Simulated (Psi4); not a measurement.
# doublet [C6H8]+ at UB2PLYP/6-31G(d) (density fitting for correlation, spherical functions)

We compute a single-point energy of doublet [C6H8]+. Input form: an ASE script.

Program for the calculation: Psi4 1.11.

### Step 1. The system as given

The species is [C6H8]+ (14 atoms), meant as a doublet with charge +1. SMILES of the parent species: `CC=C=C=CC`. The shape is that of a PBE0-D4/def2-TZVP optimisation. That shape belongs to the parent species and isn't relaxed for this state.

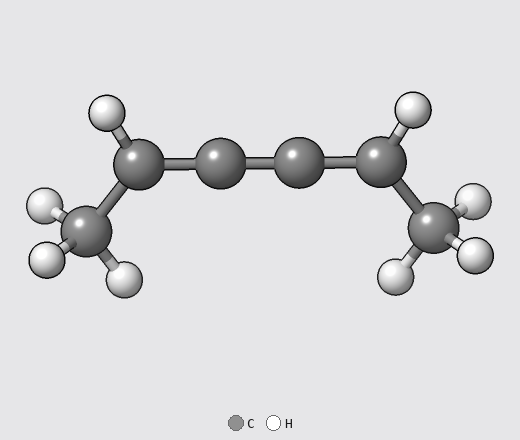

Viewed from a chosen angle; carbon grey, hydrogen white.

### Step 2. A single-point energy at UB2PLYP/6-31G(d) (density fitting for correlation, spherical functions)

run.py reads:

```python
import numpy as np
from ase.calculators.psi4 import Psi4
from ase import Atoms

a = Atoms(['C', 'C', 'C', 'C', 'C', 'C', 'H', 'H', 'H', 'H', 'H', 'H', 'H', 'H'], positions=[
    [2.751990, 0.646710, 0.298930],
    [1.919740, -0.574760, 0.509220],
    [0.624820, -0.643510, 0.299360],
    [-0.621200, -0.706280, 0.096480],
    [-1.916160, -0.768100, -0.115310],
    [-2.754700, 0.369300, -0.597000],
    [3.542990, 0.454950, -0.433430],
    [2.147980, 1.482550, -0.053250],
    [3.247990, 0.942290, 1.229210],
    [2.432070, -1.468470, 0.862190],
    [-2.423610, -1.713320, 0.071340],
    [-3.545420, 0.600070, 0.124330],
    [-3.251290, 0.112860, -1.538510],
    [-2.155190, 1.265720, -0.753570],
])
calc = Psi4(atoms=a, method='b2plyp', basis='6-31G*', memory='2200MB', num_threads=1, charge=1, multiplicity=2, label='calc', reference='uks')
calc.psi4.set_options({'puream': True, 'e_convergence': 1e-09, 'd_convergence': 1e-08, 'scf_type': 'pk', 'dft_radial_points': 99, 'dft_spherical_points': 590, 'num_frozen_docc': 6, 'maxiter': 100})
a.calc = calc

print(f'energy: {a.get_potential_energy():.6f} eV')
```

Command:

```bash
$ python run.py
```

calc.dat:

```text
[...]
  Running in c1 symmetry.
[...]
  Nuclear repulsion =  191.198299632381037
[...]
  Multiplicity = 2
[...]
  Nalpha       = 22
  Nbeta        = 21
[...]
    Number of basis functions: 100
[...]
   @UKS iter   1:  -232.41186426742385   -5.43737e-01   4.57035e-03 ADIIS/DIIS
[...]
   @UKS iter  14:  -232.53768031075879   -7.47491e-12   9.13466e-09 DIIS
[...]
   @S^2 Observed:                8.000275020E-01
[...]
    Orbital Energies [Eh]
    ---------------------
    Alpha Occupied:
       1A    -10.892475     2A    -10.892467     3A    -10.869630
       4A    -10.867871     5A    -10.795963     6A    -10.795960
       7A     -1.169747     8A     -1.133023     9A     -1.032436
      10A     -0.972289    11A     -0.922857    12A     -0.792445
      13A     -0.777758    14A     -0.699641    15A     -0.687981
      16A     -0.684965    17A     -0.670966    18A     -0.625213
      19A     -0.624909    20A     -0.600548    21A     -0.514462
      22A     -0.505578
    Alpha Virtual:
      23A     -0.219289    24A     -0.120127    25A      0.014336
[...]
  @UKS Final Energy:  -232.53768031075879
   => Energetics <=
    Nuclear Repulsion Energy =            191.1982996323810369
    One-Electron Energy =                -680.9773842414376759
    Two-Electron Energy =                 274.0888854385414675
    DFT Exchange-Correlation Energy =     -16.8474811402435982
    Empirical Dispersion Energy =           0.0000000000000000
    VV10 Nonlocal Energy =                  0.0000000000000000
    Total Energy =                       -232.5376803107587875
[...]
 Multipole Moments:
 ------------------------------------------------------------------------------------
     Multipole            Electronic (a.u.)      Nuclear  (a.u.)        Total (a.u.)
 ------------------------------------------------------------------------------------
 L = 1.  Multiply by 2.5417464519 to convert [e a0] to [Debye]
 Dipole X            :          0.0093528           -0.0088241            0.0005287
 Dipole Y            :         -3.5025965            3.2982051           -0.2043914
 Dipole Z            :          1.0272906           -0.9672151            0.0600755
 Magnitude           :                                                    0.2130380
[...]
```

On the terminal:

```text
energy: -6334.221239 eV
```

Run time: 73 s. Hardware: 1 thread of Intel Xeon Platinum 8259CL at 2.50GHz (Skylake/Cascade Lake), shared host; peak memory 1.3 GiB.

### Step 3. Summary of results

Level: UB2PLYP/6-31G* (density fitting for correlation, spherical functions), 6 core orbitals frozen.

```
                                                quantity          value
                                            total energy  -232.77834 Eh
HOMO energy (SCF part's orbitals) (highest over α and β)      -13.76 eV
 LUMO energy (SCF part's orbitals) (lowest over α and β)       -8.47 eV
                                                    ⟨S²⟩          0.800
```
